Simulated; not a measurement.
# How a generalised stacking fault on (110) of a LiCl-LiBr solid solution changes with slip in units of 1/2[1-10]

How does the energy change as one half of the crystal slips over the other?

Computed with an electronic-structure code: Kohn-Sham DFT, PBE, PAW (set soft_2). Every run is a single point, with the atoms held where the recipe put them (cutoff of the plane-wave runs 420 eV, gaussian smearing of 0.025 eV).

First member: rock-salt LiCl lattice (a = 5.2663 Å, the value set for the mixture), cell with z along [110], 2 x 1 x 7 periods; the third cell vector is tilted by 0.000 of 1/2[1-10] and lengthened by 0.2 Å, so the stacking has no slip; displaced by a Gaussian of 0.01 Å; 10 of 28 Cl sites given to Br at random (lattice constant by Vegard's rule between LiCl and LiBr).

Last member: rock-salt LiCl lattice (a = 5.2663 Å, the value set for the mixture), cell with z along [110], 2 x 1 x 7 periods; the third cell vector is tilted by 0.917 of 1/2[1-10] and lengthened by 0.2 Å, so the cell holds one fault; displaced by a Gaussian of 0.01 Å; 10 of 28 Cl sites given to Br at random (lattice constant by Vegard's rule between LiCl and LiBr).

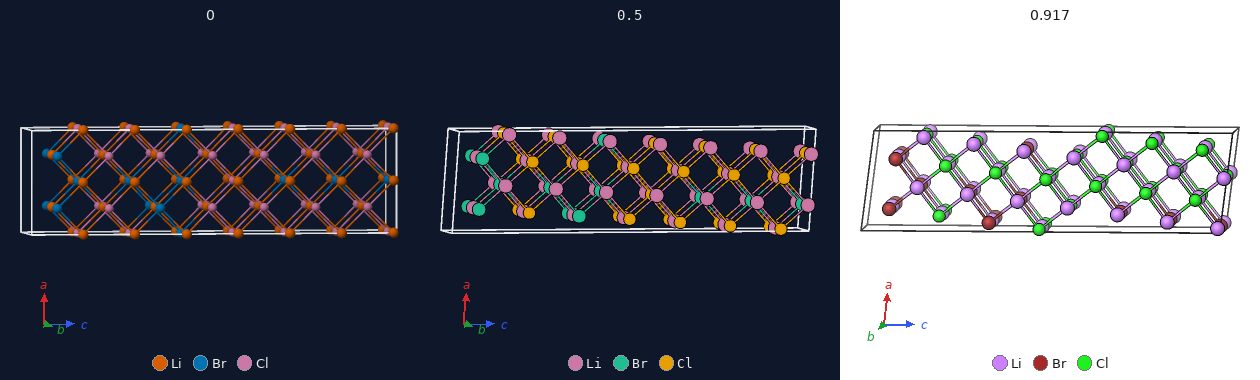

Three members of the series, labelled by slip in units of 1/2[1-10]. Some periodic images of atoms are drawn too.

The members:

```csv
slip in units of 1/2[1-10],reduced formula,atoms,valence electrons,k-mesh,basis,density (g/cm³)
0,Li14Br5Cl9,56,280,2×3×1,plane waves,2.63
0.0833,Li14Br5Cl9,56,280,2×3×1,plane waves,2.63
0.1667,Li14Br5Cl9,56,280,2×3×1,plane waves,2.63
0.25,Li14Br5Cl9,56,280,2×3×1,plane waves,2.63
0.3333,Li14Br5Cl9,56,280,2×3×1,plane waves,2.63
0.4167,Li14Br5Cl9,56,280,2×3×1,plane waves,2.63
0.5,Li14Br5Cl9,56,280,2×3×1,plane waves,2.63
0.5833,Li14Br5Cl9,56,280,2×3×1,plane waves,2.63
0.6667,Li14Br5Cl9,56,280,2×3×1,plane waves,2.63
0.75,Li14Br5Cl9,56,280,2×3×1,plane waves,2.63
0.8333,Li14Br5Cl9,56,280,2×3×1,plane waves,2.63
0.9167,Li14Br5Cl9,56,280,2×3×1,plane waves,2.63
```

The input of the first member, without its atom lines; other members have their own cell and atoms, and may differ in mesh, basis and outputs:

```yaml
crystal:
  lattice:
    - [7.44767, 0.0, 0.0]
    - [0.0, 5.2663, 0.0]
    - [0.0, 0.0, 26.26686]
  atoms:
    [... 56 lines ...]
kpoints:
  mp_grid: { grid: [2, 3, 1] }
hamiltonian:
  xc: pbe
scf:
  occupations: { method: gaussian, width: 0.025 }
output:
  forces: true
  stress: true
  populations: true
  dos:
    method: { smearing: { sigma: 0.08 } }
    de: 0.1
    projected: { site_lists: { Br: [Br], Cl: [Cl], Li: [Li] } }
  eigenvalues: true
  write_density: true
  write_potential: true
  volumetric_format: npy
```

Results; charges are mean Löwdin charges in e:

```csv
slip in units of 1/2[1-10],"energy less the first member's, over the cell's cross-section (mJ/m²)",pressure (GPa),r.m.s. force (eV/Å),gap (eV),q(Br),q(Li),q(Cl)
0,0.0,0.264,0.0916,5.43,-0.55,+0.66,-0.63
0.0833,23.6,0.325,0.0931,5.44,-0.55,+0.66,-0.63
0.1667,103.8,0.502,0.122,5.46,-0.55,+0.66,-0.63
0.25,256.0,0.771,0.211,5.45,-0.55,+0.66,-0.63
0.3333,464.0,1.07,0.340,5.40,-0.55,+0.66,-0.63
0.4167,656.5,1.32,0.457,5.35,-0.55,+0.66,-0.63
0.5,735.7,1.41,0.504,5.33,-0.55,+0.66,-0.63
0.5833,654.6,1.32,0.455,5.35,-0.55,+0.66,-0.63
0.6667,461.2,1.07,0.336,5.40,-0.55,+0.66,-0.63
0.75,253.2,0.768,0.206,5.45,-0.55,+0.66,-0.63
0.8333,101.7,0.499,0.117,5.46,-0.55,+0.66,-0.63
0.9167,21.9,0.323,0.0893,5.44,-0.55,+0.66,-0.63
```

The gap is that between the highest filled and lowest empty Kohn-Sham level on the run's k-points, and semilocal functionals tend to put gaps under measured ones. The projection misses up to 0.031 e an atom, so the charges add up to more than the cell's charge.

Bonds in each cell, which the recipe sets and DFT didn't move; cutoffs follow each cell's own g(r) within set bounds (mean length in Å, and neighbours of the second kind about the first):

```csv
slip in units of 1/2[1-10],Cl-Li length,Cl-Li count,Br-Li length,Br-Li count
0,2.637,6.00,2.647,6.00
0.0833,2.633,5.94,2.629,5.70
0.1667,2.632,5.94,2.620,5.70
0.25,2.630,5.94,2.613,5.70
0.3333,2.629,5.94,2.607,5.70
0.4167,2.629,5.94,2.603,5.70
0.5,2.628,5.94,2.602,5.70
0.5833,2.629,5.94,2.603,5.70
0.6667,2.629,5.94,2.607,5.70
0.75,2.630,5.94,2.613,5.70
0.8333,2.632,5.94,2.620,5.70
0.9167,2.633,5.94,2.629,5.70
```

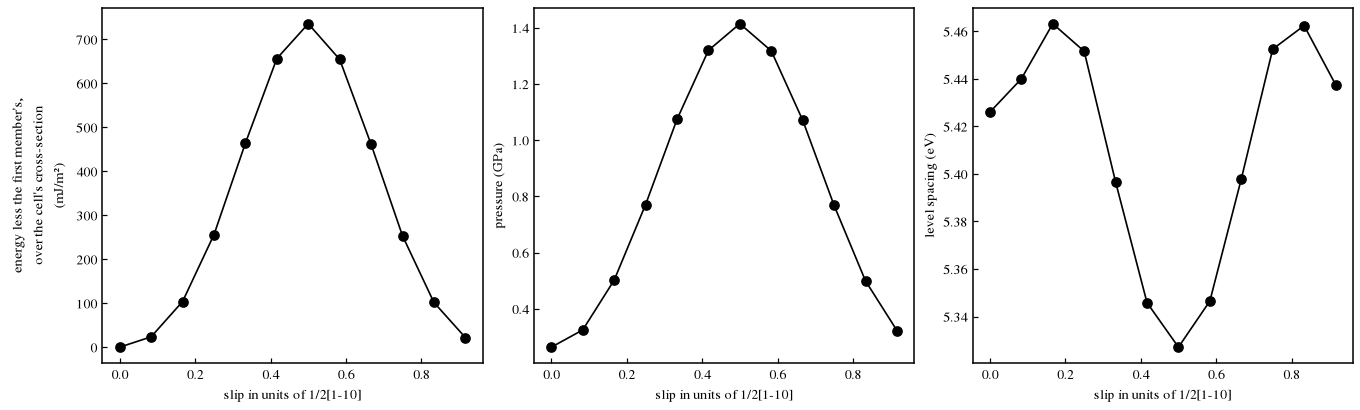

Results against slip in units of 1/2[1-10].

Cost on 8 threads of Arm Neoverse V2, shared host:

```csv
slip in units of 1/2[1-10],atoms,basis,k-mesh,SCF cycles,time,host memory (GiB)
0,56,plane waves,2×3×1,7,25 s,3.0
0.0833,56,plane waves,2×3×1,7,24 s,3.1
0.1667,56,plane waves,2×3×1,7,24 s,3.0
0.25,56,plane waves,2×3×1,7,24 s,3.0
0.3333,56,plane waves,2×3×1,7,24 s,3.0
0.4167,56,plane waves,2×3×1,8,24 s,3.0
0.5,56,plane waves,2×3×1,7,24 s,3.1
0.5833,56,plane waves,2×3×1,7,24 s,3.0
0.6667,56,plane waves,2×3×1,8,24 s,3.0
0.75,56,plane waves,2×3×1,7,24 s,3.1
0.8333,56,plane waves,2×3×1,7,24 s,3.0
0.9167,56,plane waves,2×3×1,7,24 s,3.1
```

Times include the outputs that each run asked for, on hosts shared with other jobs.

**Reading.** The highest energy among the slips run is 736 mJ/m², at 0.5; the atoms aren't relaxed by DFT, and random displacements add noise; the random arrangement of atoms on sites adds some scatter. The gap lies between 5.33 and 5.46 eV; the mesh is coarse and needn't hold the band edges. The pressure goes from 0.26 GPa at 0 through a maximum of 1.4 GPa at 0.5 to 0.32 GPa at 0.917; the cells follow a linear rule for the lattice rather than this functional's own volume. The r.m.s. force runs from 0.089 eV/Å to 0.50 eV/Å, the latter at a slip of 0.5.

**Limits.** The random displacements of the recipe add to the forces of every member.

[Logs are printed without paths, hosts, clocks, repeated set-up lines and the standing remarks that a program may print on its own settings, such as how far it seeks lower states.]

[Hosts, paths, dates, database ids (printed as entryN), source tags and the programs' standing remarks are cut or masked in the printed files.]
